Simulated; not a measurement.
Consider C₇H₈Cl₃NSi₂.

The calculation's input:

```
crystal:
  periodic: [false, false, false]
  atoms:
    - { symbol: Si, position_ang: [-1.211038, -0.185229, -1.525848] }
    - { symbol: Cl, position_ang: [0.313211, 0.22552, -0.150757] }
    - { symbol: Cl, position_ang: [-2.410446, -1.739133, -0.798025] }
    - { symbol: Cl, position_ang: [-0.368284, -0.750251, -3.35709] }
    - { symbol: Si, position_ang: [-2.460141, 1.642194, -1.816489] }
    - { symbol: H, position_ang: [-3.051109, 2.037465, -0.529536] }
    - { symbol: H, position_ang: [-3.529935, 1.351865, -2.782398] }
    - { symbol: H, position_ang: [-1.616221, 2.732287, -2.327591] }
    - { symbol: "N", position_ang: [-3.358848, -0.764014, -3.463481] }
    - { symbol: C, position_ang: [-4.201414, -0.991066, -4.223597] }
    - { symbol: C, position_ang: [-5.249445, -1.273486, -5.169073] }
    - { symbol: C, position_ang: [-5.257872, -2.489445, -5.866537] }
    - { symbol: C, position_ang: [-6.277126, -2.762375, -6.785063] }
    - { symbol: C, position_ang: [-7.288632, -1.823002, -7.008707] }
    - { symbol: C, position_ang: [-7.282235, -0.609325, -6.314062] }
    - { symbol: C, position_ang: [-6.26442, -0.33331, -5.394863] }
    - { symbol: H, position_ang: [-4.478854, -3.223872, -5.700522] }
    - { symbol: H, position_ang: [-6.282938, -3.701456, -7.323194] }
    - { symbol: H, position_ang: [-8.076655, -2.035356, -7.719612] }
    - { symbol: H, position_ang: [-8.065559, 0.117102, -6.487844] }
    - { symbol: H, position_ang: [-6.268583, 0.609923, -4.861845] }
basis:
  gaussian: { orbitals: def2-SVP }
hamiltonian:
  xc: b3lyp
relax:
  f_tol: 0.004
  max_steps: 300
output:
  orbitals: {}
```

Command:

```sh
dft run input.yaml --threads 4 --pin off --max-ram 10240MiB --backend cpu --events-out ev --progress --plain --runs-dir out
```

The fields are those of the relaxed geometry.

At this geometry the atoms fall into two loosely joined parts.

These are results of an electronic-structure code, DFT B3LYP, Gaussian basis def2-SVP, not measurements.

What will maps of the electron density and electron localisation function show?

Answer. C–N (1.16 Å): ρ at the midpoint is about 3.5 e/Å³; the ELF peaks at about 0.85 between the atoms (a multiple bond).
C–C (1.39 Å): ρ at the midpoint is about 2.1 e/Å³; the ELF peaks at about 0.95 between the atoms: localised, covalent bonding.
Si–Cl (2.08 Å): ρ is about 0.84 e/Å³ halfway; the ELF peaks at about 0.85 between the atoms: a polar covalent bond.
Si–Si (2.35 Å): the density is about 0.66 e/Å³ at the midpoint; the ELF peaks at about 1 between the atoms (a shared electron pair).

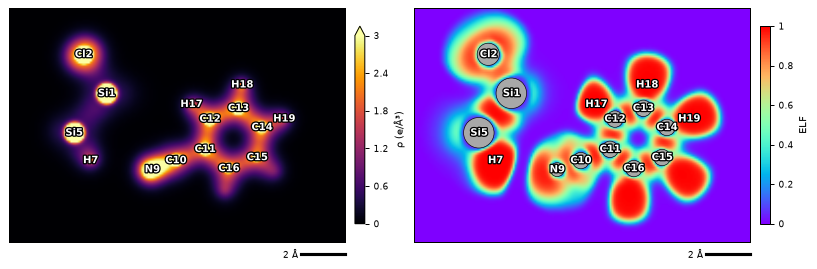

Computed electron density and electron localisation function on the plane of atoms Cl2, Si1 and Si5, in this order. Grey discs cover the atomic cores in the ELF map. 

Timing: a run of the B3LYP relaxation behind this (21 atoms in its input) needed 7.1 min on 4 threads of Intel Xeon 6975P-C (Granite Rapids), with a peak memory of 1.2 GiB. The host was shared, so the time is rough. The program was a development build.
